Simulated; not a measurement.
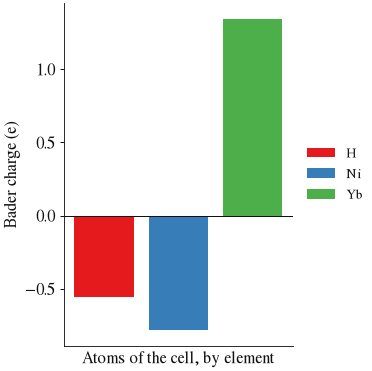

What does the plot show?

Bader charges of the atoms (positive: electrons lost). System: YbNiH, space group P-6m2, 3 atoms in the cell. Method: DFT with r2SCAN, PAW plane waves, Ueff = 2.73 eV on Ni d; Ueff = 2.39 eV on Yb f, no spin polarisation, 7×7×6 k mesh, 500 eV cutoff, Fermi-Dirac smearing of 0.028 eV.

The Bader charges are Yb +1.34 e, H −0.56 e and Ni −0.79 e. Summed over the cell, Yb gives up most (1.3 e) and Ni takes most (0.8 e).

The structure was built from a prototype or by substitution, so it need not be a known phase. The cell is at −10 GPa in this functional. Spin-orbit coupling is left out, which matters for Yb.

Time and hardware: the run behind this (3 atoms in its input) took 77 s (wall time) on one thread (processor not recorded). The program was a development build.
